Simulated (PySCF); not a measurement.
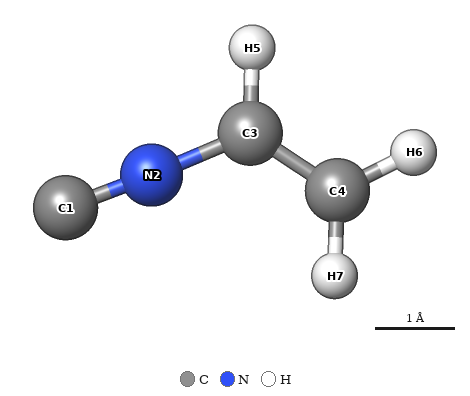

The input geometry of run 1 (ball-and-stick view, seen on its broad side; atoms are numbered from 1 in the order of the input).

**Two runs on C3H3N**

System: C3H3N, SMILES [C-]#[N+]C=C.
Method of run 1: GIAO PBE0/STO-3G NMR shielding, non-relativistic, gas phase (PySCF 2.14.0).

The geometry comes from this level: PBE0-D3(BJ)/def2-SVP. Text and figures count atoms from 1; the logs count them from 0 in places.

## Input, run 1
```
{"job": {"kind": "nmr", "xc": "PBE0", "basis": "STO-3G", "pop": true}, "charge": 0, "multiplicity": 1}
C      0.244845    -0.170272     2.482991
N      0.181643     0.088958     1.336676
C      0.120891     0.441533     0.011935
C     -0.182665    -0.417866    -0.963423
H      0.342459     1.494818    -0.187462
H     -0.213663    -0.072674    -1.997724
H     -0.401669    -1.466498    -0.751521
```

The first line tells a small driver script what to run in PySCF; the rest is the geometry in Å.

Launched with:
```bash
OMP_NUM_THREADS=1 python <driver script> task.json out
```

Hardware: 1 CPU thread, shared host.

## Output (run 1)
```
coarse grid: 6184 points
cycle   1  E = -168.4387482141  dE =  5.954e-01  |g| = 1.532e-01  |ddm| = 3.709e+00
cycle   2  E = -168.4342791421  dE =  4.469e-03  |g| = 2.069e-01  |ddm| = 4.284e-01
cycle   3  E = -168.4463821626  dE = -1.210e-02  |g| = 4.326e-02  |ddm| = 2.718e-01
cycle   4  E = -168.4468057107  dE = -4.235e-04  |g| = 1.998e-02  |ddm| = 5.899e-02
cycle   5  E = -168.4469017794  dE = -9.607e-05  |g| = 5.404e-03  |ddm| = 2.698e-02
cycle   6  E = -168.4469125538  dE = -1.077e-05  |g| = 6.436e-04  |ddm| = 8.072e-03
cycle   7  E = -168.4469126927  dE = -1.389e-07  |g| = 4.520e-05  |ddm| = 9.473e-04
final grid: 60736 points
cycle   8  E = -168.4358646083  dE = -6.184e-06  |g| = 1.463e-03  |ddm| = 1.124e-02
cycle   9  E = -168.4358643721  dE =  2.362e-07  |g| = 1.810e-03  |ddm| = 3.800e-03
cycle  10  E = -168.4358652340  dE = -8.619e-07  |g| = 6.004e-04  |ddm| = 2.531e-03
cycle  11  E = -168.4358653305  dE = -9.649e-08  |g| = 8.642e-05  |ddm| = 6.434e-04
cycle  12  E = -168.4358653329  dE = -2.361e-09  |g| = 3.546e-05  |ddm| = 1.546e-04
cycle  13  E = -168.4358653332  dE = -3.714e-10  |g| = 5.346e-06  |ddm| = 4.269e-05
converged SCF energy = -168.4358653332

GIAO shielding tensors (ppm)
atom      isotropic    diamagn.    paramagn.     s11        s22        s33       span
  0 C       58.113     259.980    -201.867    -27.435    -24.668    226.442    253.878
  1 N      185.758     326.134    -140.376     93.651    117.896    345.729    252.078
  2 C      130.044     252.134    -122.090     50.321    151.030    188.781    138.461
  3 C      125.824     252.725    -126.901     30.812    130.127    216.533    185.721
  4 H       26.517      29.727      -3.210     23.184     27.541     28.827      5.643
  5 H       26.632      29.889      -3.257     24.328     25.771     29.797      5.469
  6 H       26.626      30.506      -3.881     23.122     25.536     31.219      8.097
```

For run 2 the input was changed thus:
```diff
-"basis": "STO-3G"
+"basis": "6-31G*"
```

How does run 2 compare with run 1?

The total energy of run 2 is 1347.0 kcal/mol lower, which measures the change of settings and not a stability. The HOMO goes from −6.26 to −7.87 eV. The LUMO goes from 1.57 to −0.98 eV. The dipole moment goes from 2.90 to 3.33 D. Of all shieldings, the largest change is that of N2, by −97.7 ppm. The number of SCF iterations is the same. The basis functions go from 23 to 62.

## Output (run 2)
```
coarse grid: 6184 points
cycle   1  E = -170.5997652951  dE =  4.584e-01  |g| = 2.537e-01  |ddm| = 2.649e+00
cycle   2  E = -170.5922096771  dE =  7.556e-03  |g| = 3.101e-01  |ddm| = 4.702e-01
cycle   3  E = -170.6142368190  dE = -2.203e-02  |g| = 9.452e-02  |ddm| = 2.933e-01
cycle   4  E = -170.6162605697  dE = -2.024e-03  |g| = 2.576e-02  |ddm| = 8.450e-02
cycle   5  E = -170.6163718205  dE = -1.113e-04  |g| = 1.262e-02  |ddm| = 2.682e-02
cycle   6  E = -170.6164158769  dE = -4.406e-05  |g| = 6.864e-04  |ddm| = 1.159e-02
cycle   7  E = -170.6164159728  dE = -9.589e-08  |g| = 2.838e-04  |ddm| = 8.155e-04
final grid: 60736 points
cycle   8  E = -170.5824566653  dE = -1.421e-05  |g| = 4.209e-03  |ddm| = 1.323e-02
cycle   9  E = -170.5824573863  dE = -7.210e-07  |g| = 4.096e-03  |ddm| = 7.761e-03
cycle  10  E = -170.5824611846  dE = -3.798e-06  |g| = 1.561e-03  |ddm| = 3.951e-03
cycle  11  E = -170.5824617699  dE = -5.853e-07  |g| = 1.870e-04  |ddm| = 1.253e-03
cycle  12  E = -170.5824617768  dE = -6.877e-09  |g| = 6.247e-05  |ddm| = 1.917e-04
cycle  13  E = -170.5824617777  dE = -9.541e-10  |g| = 2.814e-05  |ddm| = 7.610e-05
converged SCF energy = -170.5824617777

GIAO shielding tensors (ppm)
atom      isotropic    diamagn.    paramagn.     s11        s22        s33       span
  0 C       18.608     266.567    -247.959    -85.286    -79.148    220.258    305.544
  1 N       88.062     322.625    -234.563    -54.703    -35.058    353.947    408.650
  2 C       78.224     254.136    -175.912    -23.302    110.648    147.327    170.629
  3 C       76.731     257.436    -180.705    -31.739     89.198    172.734    204.473
  4 H       26.056      28.156      -2.101     23.246     26.405     28.517      5.271
  5 H       26.677      29.263      -2.586     24.182     26.523     29.326      5.144
  6 H       26.373      30.237      -3.863     22.870     26.134     30.117      7.247
```

## The two runs side by side

| quantity | run 1 | run 2 |
| --- | --- | --- |
| outcome | converged | converged |
| total energy (hartree) | −168.435865 | −170.582462 |
| HOMO (eV) | −6.26 | −7.87 |
| LUMO (eV) | 1.57 | −0.98 |
| dipole moment (D) | 2.90 | 3.33 |
| shielding of C1 (ppm) | 58.1 | 18.6 |
| shielding of N2 (ppm) | 185.8 | 88.1 |
| shielding of C3 (ppm) | 130.0 | 78.2 |
| shielding of C4 (ppm) | 125.8 | 76.7 |
| shielding of H5 (ppm) | 26.5 | 26.1 |
| shielding of H6 (ppm) | 26.6 | 26.7 |
| shielding of H7 (ppm) | 26.6 | 26.4 |
| SCF iterations | 13 | 13 |
| basis functions | 23 | 62 |
| wall time (shared host) | 1.2 s | 2.9 s |

Hardware used for the timed runs behind this: one thread of Arm Neoverse V1. The machines were shared with other jobs.
